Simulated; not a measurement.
# PdC3: what a guessed cell relaxes into

Where does this trial cell of PdC3 go when cell and atoms are let free?

Computed with an electronic-structure code (DFT PBE, scalar-relativistic, plane waves, PAW, unless a step's input says otherwise).

**1. The structure to begin with**

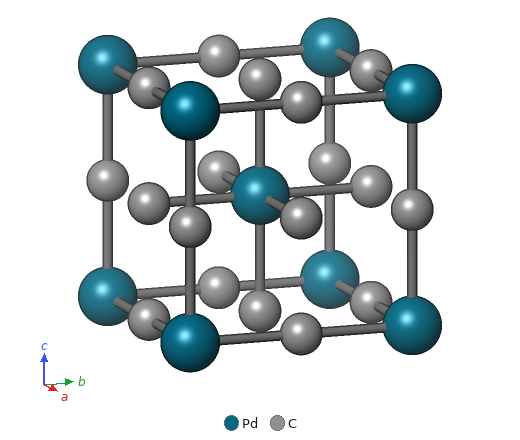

The starting structure, seen slightly off an axis (palladium blue, carbon grey). Atoms on the faces are drawn again on the opposite ones. The cell drawn here is the conventional one.

Structure file:

```cif
data_structure
_symmetry_space_group_name_H-M 'P 1'
_symmetry_Int_Tables_number 1
_cell_length_a 3.9935
_cell_length_b 3.9935
_cell_length_c 3.9935
_cell_angle_alpha 109.471
_cell_angle_beta 109.471
_cell_angle_gamma 109.471
_cell_volume 49.03
loop_
_atom_site_label
_atom_site_type_symbol
_atom_site_fract_x
_atom_site_fract_y
_atom_site_fract_z
_atom_site_occupancy
Pd1 Pd 0.00000 0.00000 0.00000 1
C1 C 0.00000 0.50000 0.50000 1
C2 C 0.50000 0.00000 0.50000 1
C3 C 0.50000 0.50000 0.00000 1
```

A structure generator made this guess: random cell by space group and Wyckoff sites (Im-3m, No. 229). The dimensions are guesses.

**2. A first look at the guess**

The input, input.yaml:

```yaml
crystal:
  lattice:
    - [-2.30566357, 2.30566357, 2.30566357]
    - [2.30566357, -2.30566357, 2.30566357]
    - [2.30566357, 2.30566357, -2.30566357]
  atoms:
    - { symbol: Pd, position: [0.0, 0.0, 0.0] }
    - { symbol: C, position: [0.0, 0.5, 0.5] }
    - { symbol: C, position: [0.5, 0.0, 0.5] }
    - { symbol: C, position: [0.5, 0.5, 0.0] }
basis:
  ecutwfc: 420
kpoints:
  mp_grid: { grid: [6, 6, 6] }
hamiltonian:
  xc: pbe
scf:
  occupations: { method: gaussian, width: 0.1 }
  lower_state_search: "off"
output:
  forces: true
  stress: true
  eigenvalues: true
```

Run with:

```console
$ dft run input.yaml --threads 1 --pin off --max-ram 2048MiB --backend cpu --events-out ev --progress --plain --runs-dir out
```

Output, shortened:

```text
[...]
SCF converged after 6 iterations
Free energy (F): -7713.526609 eV
[...]
E sigma→0 (E₀):  -7713.511073 eV
Entropy (-TS):   -0.031073 eV (-7.768 meV/atom)
Fermi energy:    8.831822 eV
[...]
--- Forces (eV/Å), atoms counted from 1 ---
  atom   1  Pd     0.00000000     0.00000000    -0.00000000
  atom   2  C     -0.00000000    -0.00000000    -0.00000000
  atom   3  C      0.00000000    -0.00000000     0.00000000
  atom   4  C      0.00000000     0.00000000     0.00000000
[...]
--- Stress (GPa, compression-positive) ---
      -34.856751       0.000000      -0.000000
       -0.000000     -34.856751      -0.000000
        0.000000      -0.000000     -34.856751
  P = ⅓ Tr σ = -34.8568 GPa (-348.568 kbar)
--- Band table (eV; the first three rows and the last of 16) ---
  k-point 0: bands = ["-76.0103", "-41.6905", "-41.6905", "-41.6905", "-4.0481", "1.6980", "1.6980", "5.9905", "5.9905", "5.9905", "6.3121", "6.3121", "6.3121", "7.9621", "7.9621", "8.4162", "8.4162", "8.4162", "14.3707"]
[...]
```

It took 1.1 s on 1 thread of Arm Neoverse V1, shared host; peak memory 0.28 GiB.

The probe gives pressure -34.9 GPa, largest force 0.00 eV/Å, gap on this mesh none (metal). A guess like this is first relaxed loosely on the coarse mesh.

**3. A loose first relaxation**

Changes to input.yaml since step 2:

```diff
@@ -23 +23,6 @@
   eigenvalues: true
+relax:
+  adjacent_minimum: "off"
+  f_tol: 0.04
+  max_steps: 70
+  cell: { stress_tol: 0.4 }
```

Run with:

```console
$ dft run input.yaml --threads 1 --pin off --max-ram 2048MiB --backend cpu --events-out ev --progress --plain --runs-dir out
```

Output:

```text
Warning: RAYON_NUM_THREADS=1 ignored (pool sized by the plan → 1); use --threads N
Engine: dft, aarch64-unknown-linux-gnu
Pseudopotentials: kind: paw
Pseudopotential: Pd, paw, valence charge 18, recommended cutoff 420 eV (normal), Pd.paw
Pseudopotential: C, paw, valence charge 4, recommended cutoff 420 eV (normal), C.paw
Functional definition: PBE
  parameter kappa = 0.804
  parameter beta = 0.06672455060314922
  exchange = pbe_x(kappa = kappa, mu = beta*pi^2/3)
  correlation = pbe_c(beta = beta)
Crystal: 4 atoms, lattice volume = 49.028 Å³
Basis set: ecut = 420 eV, 959 PW (Γ), exchange–correlation on 54×54×54 points (8 copies of the dense FFT grid, shifted against one another)
Bands: 19, of which v1, the nominal top of the filled ones, is band 15 counted from 1 (14 counted from 0)
Symmetry: 48 space group operations
Space group: Im-3m (ITA 229), of the structure as read, at distance tolerance 3.7e-5 Å
k-points: 16 of 216
Non-local potential: Pd, projectors of the file, l = 0: 2, l = 1: 2, l = 2: 2, l = 3: 1
Non-local potential: C, projectors of the file, l = 0: 2, l = 1: 2, l = 2: 1
PAW form: soft (Blöchl's): semilocal exchange-correlation on the pseudo side does not see the compensation charge
PAW one-centre angular grid: Pd, 590 points (default); XC on 64 Gauss nodes
PAW one-centre angular grid: C, 110 points (default); XC on 64 Gauss nodes
Initial density: superposition of atomic densities (neutral atoms: chi_scale 0, normalization atom), corrected by the library's trained network
Initial wavefunctions: pseudopotential atomic-orbital guess
Functional: x = pbe(κ = 0.804, μ = 0.2195149727645171), c = pbe(β = 0.06672455060314922)
SCF iter   1: F=—  HF=-7713.530413 eV  |F-HF|=—  |Δ(HF+E_count)|=         —  Δρ=9.58e-3  dr2=5.82e-2  ethr=1.77e-3  ⟨swp⟩=4.4  Hψ=1205  notcnv=0
preconditioner: auto → Kerker (q_TF=auto, 2.514 Å⁻¹)  [metal: Δε(μ)=0.064 eV  Ē_g=6.400 eV  σ=0.100 eV  W_gap=0.34  n_scr=12 (ndim 8)  ℏωp=24.9 eV  f_vac=0.000  D(μ)=5.81/eV (n_scr^D=78)]
SCF iter   2: F=—  HF=-7713.527597 eV  |F-HF|=—  |Δ(HF+E_count)|=   2.82e-3  Δρ=3.78e-3  dr2=1.16e-2  ethr=1.94e-4  ⟨swp⟩=1.0  Hψ=432  notcnv=0
SCF iter   3: F=—  HF=-7713.526613 eV  |F-HF|=—  |Δ(HF+E_count)|=   9.83e-4  Δρ=8.01e-4  dr2=5.02e-4  ethr=3.86e-5  ⟨swp⟩=1.1  Hψ=305  notcnv=0
SCF iter   4: F=—  HF=-7713.526607 eV  |F-HF|=—  |Δ(HF+E_count)|=   6.18e-6  Δρ=2.55e-4  dr2=1.49e-5  ethr=1.67e-6  ⟨swp⟩=2.1  Hψ=458  notcnv=0
SCF iter   5: F=—  HF=-7713.526608 eV  |F-HF|=—  |Δ(HF+E_count)|=   1.22e-6  Δρ=3.58e-5  dr2=5.22e-7  ethr=4.96e-8  ⟨swp⟩=3.0  Hψ=590  notcnv=0
SCF iter   6: F=-7713.526609 eV  HF=-7713.526609 eV  |F-HF|=1.72e-8  |Δ(HF+E_count)|=   6.22e-7  Δρ=7.57e-6  dr2=4.06e-8  ethr=3.33e-10  ⟨swp⟩=4.8  Hψ=1169  notcnv=0
SCF 1 converged in 6 iterations: F = -7713.526609 eV  dr2 = 4.06e-8
relax step   1: F+E_penalty+E_count = -7713.52660907 eV  Δ(F+E_penalty+E_count) = +0.000e0 eV  max|allowed force component| = 1.998e-30 eV/Å  Δτ_max = 0.0000 Å  P = -34.857 GPa  Ω = 49.028 Å³  (6 SCF iters, dr2 threshold 1.00e-7 eV, accepted)
Crystal: 4 atoms, lattice volume = 42.202 Å³
Basis set: ecut = 420 eV, 791 PW (Γ), exchange–correlation on 54×54×54 points (8 copies of the dense FFT grid, shifted against one another)
Initial density: handed on by an earlier stage of this run
Initial wavefunctions: those handed on with the density
SCF iter   1: F=—  HF=-7715.126095 eV  |F-HF|=—  |Δ(HF+E_count)|=         —  Δρ=4.97e-2  dr2=1.55e0  ethr=3.10e-3  ⟨swp⟩=6.1  Hψ=1395  notcnv=0
preconditioner: auto → none  [insulator: Δε(μ)=0.110 eV  Ē_g=7.182 eV  σ=0.100 eV  W_gap=0.53  n_scr=12 (ndim 8)  ℏωp=26.8 eV  f_vac=0.000  D(μ)=3.15/eV (n_scr^D=42)  ε∞_Penn≈14.9]
SCF iter   2: F=—  HF=-7714.939096 eV  |F-HF|=—  |Δ(HF+E_count)|=   1.87e-1  Δρ=1.56e-2  dr2=1.86e-1  ethr=3.10e-3  ⟨swp⟩=1.9  Hψ=464  notcnv=0  defer=3
SCF iter   3: F=—  HF=-7714.908505 eV  |F-HF|=—  |Δ(HF+E_count)|=   3.06e-2  Δρ=3.38e-3  dr2=7.57e-3  ethr=6.20e-4  ⟨swp⟩=1.9  Hψ=352  notcnv=0  defer=3
SCF iter   4: F=—  HF=-7714.907466 eV  |F-HF|=—  |Δ(HF+E_count)|=   1.04e-3  Δρ=8.77e-4  dr2=6.35e-5  ethr=2.52e-5  ⟨swp⟩=1.6  Hψ=431  notcnv=0  defer=2
SCF iter   5: F=—  HF=-7714.907477 eV  |F-HF|=—  |Δ(HF+E_count)|=   1.09e-5  Δρ=8.37e-5  dr2=1.59e-6  ethr=2.12e-7  ⟨swp⟩=2.3  Hψ=526  notcnv=0  defer=2
SCF iter   6: F=-7714.907478 eV  HF=-7714.907478 eV  |F-HF|=1.81e-8  |Δ(HF+E_count)|=   3.27e-7  Δρ=1.07e-5  dr2=1.52e-8  ethr=1.33e-9  ⟨swp⟩=5.4  Hψ=1307  notcnv=0
SCF 2 converged in 6 iterations: F = -7714.907478 eV  dr2 = 1.52e-8
relax step   2: F+E_penalty+E_count = -7714.90747768 eV  Δ(F+E_penalty+E_count) = -1.381e0 eV  max|allowed force component| = 2.593e-30 eV/Å  Δτ_max = 0.0000 Å  P = -27.320 GPa  Ω = 42.202 Å³  energy of the carried Pulay correction = +1.311e-2 eV  (6 SCF iters, dr2 threshold 4.00e-7 eV, accepted)
Crystal: 4 atoms, lattice volume = 36.040 Å³
Basis set: ecut = 420 eV, 683 PW (Γ), exchange–correlation on 54×54×54 points (8 copies of the dense FFT grid, shifted against one another)
SCF iter   1: F=—  HF=-7715.820563 eV  |F-HF|=—  |Δ(HF+E_count)|=         —  Δρ=5.05e-2  dr2=1.28e0  ethr=3.10e-3  ⟨swp⟩=6.3  Hψ=1444  notcnv=0
preconditioner: auto → none  [insulator: Δε(μ)=0.149 eV  Ē_g=8.326 eV  σ=0.100 eV  W_gap=0.62  n_scr=12 (ndim 8)  ℏωp=29.0 eV  f_vac=0.000  D(μ)=2.04/eV (n_scr^D=18)  ε∞_Penn≈13.1]
SCF iter   2: F=—  HF=-7715.630013 eV  |F-HF|=—  |Δ(HF+E_count)|=   1.91e-1  Δρ=1.53e-2  dr2=1.36e-1  ethr=3.10e-3  ⟨swp⟩=2.0  Hψ=474  notcnv=0  defer=3
SCF iter   3: F=—  HF=-7715.602368 eV  |F-HF|=—  |Δ(HF+E_count)|=   2.76e-2  Δρ=3.22e-3  dr2=5.80e-3  ethr=4.53e-4  ⟨swp⟩=2.6  Hψ=493  notcnv=0  defer=3
SCF iter   4: F=—  HF=-7715.601401 eV  |F-HF|=—  |Δ(HF+E_count)|=   9.67e-4  Δρ=7.43e-4  dr2=4.67e-5  ethr=1.93e-5  ⟨swp⟩=1.9  Hψ=440  notcnv=0  defer=3
SCF iter   5: F=—  HF=-7715.601405 eV  |F-HF|=—  |Δ(HF+E_count)|=   4.84e-6  Δρ=8.74e-5  dr2=1.14e-6  ethr=1.56e-7  ⟨swp⟩=2.3  Hψ=538  notcnv=0  defer=3
SCF iter   6: F=-7715.601406 eV  HF=-7715.601406 eV  |F-HF|=2.69e-9  |Δ(HF+E_count)|=   2.98e-7  Δρ=7.48e-6  dr2=1.35e-8  ethr=1.33e-9  ⟨swp⟩=5.8  Hψ=1298  notcnv=0
SCF 3 converged in 6 iterations: F = -7715.601406 eV  dr2 = 1.35e-8
relax step   3: F+E_penalty+E_count = -7715.60140572 eV  Δ(F+E_penalty+E_count) = -6.939e-1 eV  max|allowed force component| = 2.804e-30 eV/Å  Δτ_max = 0.0000 Å  P = -4.352 GPa  Ω = 36.040 Å³  energy of the carried Pulay correction = +2.675e-2 eV  (6 SCF iters, dr2 threshold 4.00e-7 eV, accepted)
Crystal: 4 atoms, lattice volume = 35.072 Å³
Basis set: ecut = 420 eV, 675 PW (Γ), exchange–correlation on 54×54×54 points (8 copies of the dense FFT grid, shifted against one another)
iter 1 solved again at ethr=1.34e-4 eV; its pass at ethr=3.10e-3 eV (dr2=4.02e-2 eV) is discarded
SCF iter   1: F=—  HF=-7715.618681 eV  |F-HF|=—  |Δ(HF+E_count)|=         —  Δρ=8.86e-3  dr2=3.81e-2  ethr=1.34e-4  ⟨swp⟩=1.0  Hψ=1771  notcnv=0
preconditioner: auto → Kerker (q_TF=auto, 2.658 Å⁻¹)  [metal: Δε(μ)=0.093 eV  Ē_g=8.709 eV  σ=0.100 eV  W_gap=0.41  n_scr=12 (ndim 8)  ℏωp=29.4 eV  f_vac=0.000  D(μ)=1.66/eV (n_scr^D=12)]
SCF iter   2: F=—  HF=-7715.613638 eV  |F-HF|=—  |Δ(HF+E_count)|=   5.04e-3  Δρ=4.00e-3  dr2=8.74e-3  ethr=1.27e-4  ⟨swp⟩=1.2  Hψ=307  notcnv=0
SCF iter   3: F=—  HF=-7715.611732 eV  |F-HF|=—  |Δ(HF+E_count)|=   1.91e-3  Δρ=9.25e-4  dr2=5.12e-4  ethr=2.91e-5  ⟨swp⟩=1.4  Hψ=340  notcnv=0
SCF iter   4: F=—  HF=-7715.611617 eV  |F-HF|=—  |Δ(HF+E_count)|=   1.15e-4  Δρ=2.51e-4  dr2=1.14e-5  ethr=1.71e-6  ⟨swp⟩=2.1  Hψ=405  notcnv=0
SCF iter   5: F=—  HF=-7715.611614 eV  |F-HF|=—  |Δ(HF+E_count)|=   2.64e-6  Δρ=3.04e-5  dr2=1.75e-7  ethr=3.79e-8  ⟨swp⟩=2.5  Hψ=548  notcnv=0
SCF iter   6: F=-7715.611614 eV  HF=-7715.611614 eV  |F-HF|=5.00e-10  |Δ(HF+E_count)|=   7.82e-8  Δρ=3.27e-6  dr2=2.11e-9  ethr=5.83e-10  ⟨swp⟩=2.2  Hψ=1062  notcnv=0
SCF 4 converged in 6 iterations: F = -7715.611614 eV  dr2 = 2.11e-9
relax step   4: F+E_penalty+E_count = -7715.61161449 eV  Δ(F+E_penalty+E_count) = -1.021e-2 eV  max|allowed force component| = 1.756e-30 eV/Å  Δτ_max = 0.0000 Å  P = +1.920 GPa  Ω = 35.072 Å³  energy of the carried Pulay correction = +2.908e-2 eV  (6 SCF iters, dr2 threshold 4.00e-7 eV, accepted)
Crystal: 4 atoms, lattice volume = 35.351 Å³
iter 1 solved again at ethr=1.01e-5 eV; its pass at ethr=3.10e-3 eV (dr2=3.04e-3 eV) is discarded
SCF iter   1: F=—  HF=-7715.613202 eV  |F-HF|=—  |Δ(HF+E_count)|=         —  Δρ=2.56e-3  dr2=3.24e-3  ethr=1.01e-5  ⟨swp⟩=1.0  Hψ=1515  notcnv=0
preconditioner: auto → none  [insulator: Δε(μ)=0.149 eV  Ē_g=8.691 eV  σ=0.100 eV  W_gap=0.63  n_scr=12 (ndim 8)  ℏωp=29.3 eV  f_vac=0.000  D(μ)=1.60/eV (n_scr^D=12)  ε∞_Penn≈12.4]
SCF iter   2: F=—  HF=-7715.612676 eV  |F-HF|=—  |Δ(HF+E_count)|=   5.27e-4  Δρ=7.50e-4  dr2=2.98e-4  ethr=1.01e-5  ⟨swp⟩=1.2  Hψ=312  notcnv=0
SCF iter   3: F=—  HF=-7715.612606 eV  |F-HF|=—  |Δ(HF+E_count)|=   6.98e-5  Δρ=1.79e-4  dr2=1.67e-5  ethr=9.95e-7  ⟨swp⟩=2.4  Hψ=437  notcnv=0
iter 4 did not close the SCF: its close was put off for the readings that it lacked (scf_convergence_deferred on its scf_iter line)
SCF iter   4: F=-7715.612603 eV  HF=-7715.612603 eV  |F-HF|=1.01e-9  |Δ(HF+E_count)|=   2.73e-6  Δρ=4.62e-5  dr2=1.83e-7  ethr=5.55e-8  ⟨swp⟩=2.4  Hψ=416  notcnv=0
iter 5 did not close the SCF: its close was put off for the readings that it lacked (scf_convergence_deferred on its scf_iter line)
SCF iter   5: F=-7715.612603 eV  HF=-7715.612603 eV  |F-HF|=5.13e-10  |Δ(HF+E_count)|=   1.55e-8  Δρ=3.35e-6  dr2=9.50e-10  ethr=6.10e-10  ⟨swp⟩=2.4  Hψ=529  notcnv=0
SCF iter   6: F=-7715.612603 eV  HF=-7715.612603 eV  |F-HF|=2.73e-12  |Δ(HF+E_count)|=  3.60e-10  Δρ=2.71e-7  dr2=1.44e-11  ethr=3.17e-12  ⟨swp⟩=1.0  Hψ=898  notcnv=0
SCF 5 converged in 6 iterations: F = -7715.612603 eV  dr2 = 1.44e-11
relax step   5: F+E_penalty+E_count = -7715.61260318 eV  Δ(F+E_penalty+E_count) = -9.887e-4 eV  max|allowed force component| = 3.077e-30 eV/Å  Δτ_max = 0.0000 Å  P = +0.006 GPa  Ω = 35.351 Å³  energy of the carried Pulay correction = +2.840e-2 eV  (6 SCF iters, dr2 threshold 4.00e-7 eV, accepted)
Basis set: ecut = 420 eV, 675 PW (Γ), exchange–correlation on 48×48×48 points (8 copies of the dense FFT grid, shifted against one another)
Initial wavefunctions: pseudopotential atomic-orbital guess (no wavefunctions were taken with the density)
iter 1 solved again at ethr=1.42e-7 eV; its pass at ethr=3.10e-3 eV (dr2=4.27e-5 eV) is discarded
SCF iter   1: F=—  HF=-7715.601331 eV  |F-HF|=—  |Δ(HF+E_count)|=         —  Δρ=9.13e-4  dr2=4.49e-5  ethr=1.42e-7  ⟨swp⟩=2.9  Hψ=2082  notcnv=0
preconditioner: auto → none  [insulator: Δε(μ)=0.137 eV  Ē_g=8.681 eV  σ=0.100 eV  W_gap=0.58  n_scr=12 (ndim 8)  ℏωp=29.3 eV  f_vac=0.000  D(μ)=1.61/eV (n_scr^D=12)  ε∞_Penn≈12.4]
SCF iter   2: F=—  HF=-7715.601367 eV  |F-HF|=—  |Δ(HF+E_count)|=   3.56e-5  Δρ=4.39e-4  dr2=9.84e-6  ethr=1.42e-7  ⟨swp⟩=2.9  Hψ=588  notcnv=0
SCF iter   3: F=—  HF=-7715.601374 eV  |F-HF|=—  |Δ(HF+E_count)|=   7.12e-6  Δρ=7.36e-5  dr2=5.78e-7  ethr=3.28e-8  ⟨swp⟩=2.3  Hψ=468  notcnv=0
SCF iter   4: F=—  HF=-7715.601378 eV  |F-HF|=—  |Δ(HF+E_count)|=   4.01e-6  Δρ=1.27e-5  dr2=1.11e-8  ethr=1.93e-9  ⟨swp⟩=2.0  Hψ=511  notcnv=0
iter 5 did not close the SCF: its close was put off for the readings that it lacked (scf_convergence_deferred on its scf_iter line)
SCF iter   5: F=-7715.601378 eV  HF=-7715.601378 eV  |F-HF|=1.07e-10  |Δ(HF+E_count)|=   1.93e-8  Δρ=1.23e-6  dr2=3.25e-10  ethr=3.69e-11  ⟨swp⟩=2.6  Hψ=540  notcnv=0
SCF iter   6: F=-7715.601378 eV  HF=-7715.601378 eV  |F-HF|=0.00e0  |Δ(HF+E_count)|=  6.73e-11  Δρ=7.09e-8  dr2=5.28e-13  ethr=1.08e-12  ⟨swp⟩=1.8  Hψ=986  notcnv=0
SCF 6 converged in 6 iterations: F = -7715.601378 eV  dr2 = 5.28e-13
relax step   6: F+E_penalty+E_count = -7715.60137782 eV  Δ(F+E_penalty+E_count) = +1.123e-2 eV  max|allowed force component| = 3.224e-30 eV/Å  Δτ_max = 0.0000 Å  P = -0.349 GPa  Ω = 35.351 Å³  stress off target by 3.49e-1 GPa  SCF on the basis re-selected at this cell (its energy is not comparable with the rows above)  (6 SCF iters)
basis re-selected at this cell: Δ(F+E_penalty+E_count) = +1.123e-2 eV, ΔP = -0.355 GPa vs the last step (what re-selecting the basis moved, of the pressure what is left beyond the Pulay correction that the steps carried, after the strain that the cell walked since its last selection, with what the two solves' SCF thresholds leave and, on support functions, any second-order correction that the steps lacked; it is no measure of the basis error at this ecutwfc). The dense FFT grid was sized anew with the basis: this SCF ran on 24×24×24 points, the steps before it on 27×27×27, so part of this shift can come from that change (see relax.cell in the input reference). This SCF's stress stands 3.49e-1 GPa from its target on what of the cell is left free (relax.cell.stress_tol is 4.00e-1 GPa) and its largest allowed force component is 3.22e-30 eV/Å (relax.f_tol is 4.00e-2 eV/Å): within both
SCF converged after 6 iterations
Free energy (F): -7715.601378 eV
Harris-Foulkes:  -7715.601378 eV  (|F-HF|=0.00e0)
Internal energy: -7715.593336 eV  (E = F + TS)
E sigma→0 (E₀):  -7715.597357 eV
Entropy (-TS):   -0.008041 eV (-2.010 meV/atom)
Fermi energy:    14.624661 eV
--- Per-component energies (eV) ---
  E_band       = -167.615359
  E_kinetic    = 757.096235
  E_local      = -2380.355394  (includes V_loc(G=0)·N_el)
  E_nonlocal   = 296.691138
  E_hartree    = 942.791012
  E_xc         = -308.865113
  E_vxc        = -385.284739  (∫ρ·V_xc dr)
  E_paw        = -4042.005410  (= ΣΔE_a)
  E_vpaw       = -341.344823  (= ΣTr[D̂ρ^β])
  E_aug_tail   = 0.000214  (compensation charges beyond the density's cutoff)
  E_ewald      = -2980.946018
  E_smearing   = -0.008041  (= −TS)
  E_closure    = 0.000000  (closes the sum)
  Σ components = -7715.601378   (vs F -7715.601378, Δ=0.00e0)
--- Forces (eV/Å), atoms counted from 1 ---
  atom   1  Pd    -0.00000000     0.00000000    -0.00000000
  atom   2  C     -0.00000000    -0.00000000     0.00000000
  atom   3  C      0.00000000    -0.00000000    -0.00000000
  atom   4  C      0.00000000     0.00000000    -0.00000000
  max |Σ_I F_I| component: 3.17e-30 eV/Å
--- Stress (GPa, compression-positive) ---
       -0.349360       0.000000       0.000000
        0.000000      -0.349360      -0.000000
        0.000000      -0.000000      -0.349360
  P = ⅓ Tr σ = -0.3494 GPa (-3.494 kbar)
--- Band table (eV; the first three rows and the last of 16) ---
  k-point 0: bands = ["-71.2734", "-36.9852", "-36.9852", "-36.9852", "-1.1916", "6.6424", "6.6424", "10.2641", "10.2641", "10.2641", "10.5988", "10.5988", "10.5988", "13.7875", "13.7875", "13.7875", "14.8252", "14.8252", "22.2137"]
  k-point 1: bands = ["-71.2732", "-36.9886", "-36.9865", "-36.9848", "-0.7772", "5.7329", "6.6090", "8.9994", "9.4304", "10.4438", "10.9630", "11.8774", "12.0237", "12.0614", "12.8855", "13.6432", "15.7902", "17.2407", "21.3370"]
  k-point 2: bands = ["-71.2729", "-36.9952", "-36.9891", "-36.9839", "0.3903", "3.9878", "6.8280", "8.0501", "8.6871", "9.2921", "10.9215", "11.0760", "13.1853", "13.2860", "13.6058", "14.5992", "16.3408", "19.0593", "19.9765"]
  k-point 15: bands = ["-71.2720", "-36.9962", "-36.9962", "-36.9962", "2.2906", "2.2906", "7.8761", "7.8761", "7.8761", "9.1196", "11.2033", "11.2033", "11.2033", "13.6321", "13.6321", "15.5616", "15.5616", "15.5616", "22.5483"]
--- Relaxed structure (5 steps of the walk, 5 accepted, 1 SCFs on fresh bases) ---
  F+E_penalty+E_count = -7715.60137782 eV   max|allowed force component| = 3.224e-30 eV/Å   (the final SCF, on the basis selected at the relaxed cell)
  cell:  # Å, volume = 35.3507 Å³
    - [-2.0675029720471727, 2.0675029720471727, 2.0675029720471727]
    - [2.0675029720471727, -2.0675029720471727, 2.0675029720471727]
    - [2.0675029720471727, 2.0675029720471727, -2.0675029720471727]
  atoms:
    - { symbol: Pd, position: [3.915487381495378e-36, -2.1154508213945404e-35, -2.148079882907411e-35] }
    - { symbol: C, position: [6.406985820806507e-34, 0.5, 0.5] }
    - { symbol: C, position: [0.5, 4.052359290982635e-34, 0.5] }
    - { symbol: C, position: [0.5, 0.5, 4.152312210889213e-34] }
```

Run time: 6.7 s. Hardware: 1 thread of Arm Neoverse V1, shared host; peak memory 0.29 GiB.

The steps of the relaxation:

```csv
step,energy from step 1 (eV/cell),largest force component (eV/Å),pressure (GPa),volume (Å³)
1,0.0000,0.0000,-34.86,49.03
2,-1.3809,0.0000,-27.32,42.20
3,-2.0748,0.0000,-4.35,36.04
4,-2.0850,0.0000,1.92,35.07
5,-2.0860,0.0000,0.01,35.35
6,-2.0748,0.0000,-0.35,35.35
```

Step 1 is the start. Step 6 repeats the geometry before it on a plane-wave basis chosen anew for that cell, so its energy need not be comparable with the rows above.

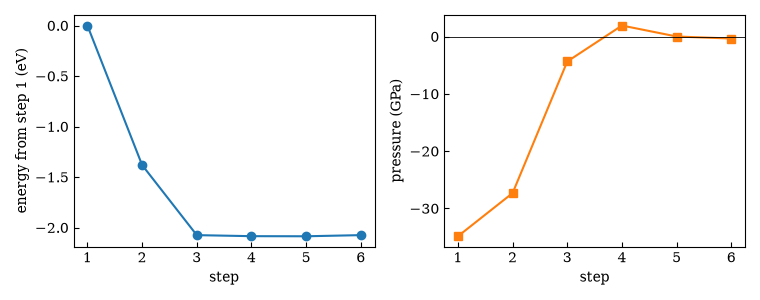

Energy and pressure along the relaxation.

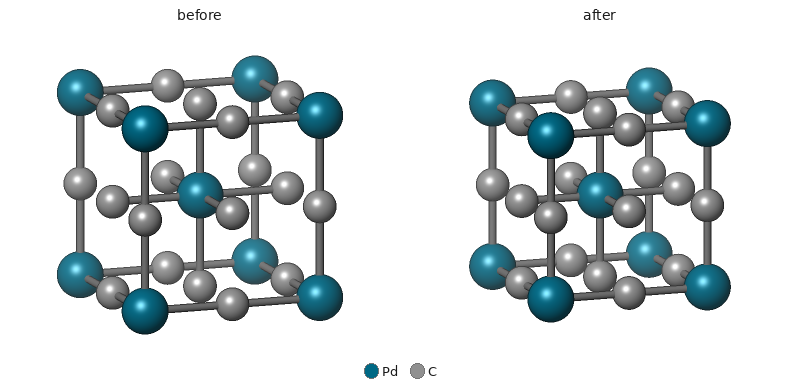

The structure before (left) and after (right) the relaxation, drawn at the same scale.

Lengths and angles in the start's conventional setting:

|  | before | after | change |
| --- | --- | --- | --- |
| a (Å) | 4.611 | 4.135 | -10.3 % |
| b (Å) | 4.611 | 4.135 | -10.3 % |
| c (Å) | 4.611 | 4.135 | -10.3 % |
| volume (Å³/atom) | 12.26 | 8.84 | -27.9 % |
| shortest distance (Å) | 2.306 | 2.068 | -10.3 % |
| space group (0.01 Å) | Im-3m | Im-3m | same |

Forces and stress were held to the start's 48 operations: a distortion of lower symmetry was not tested.

[end of part 1 of 2]
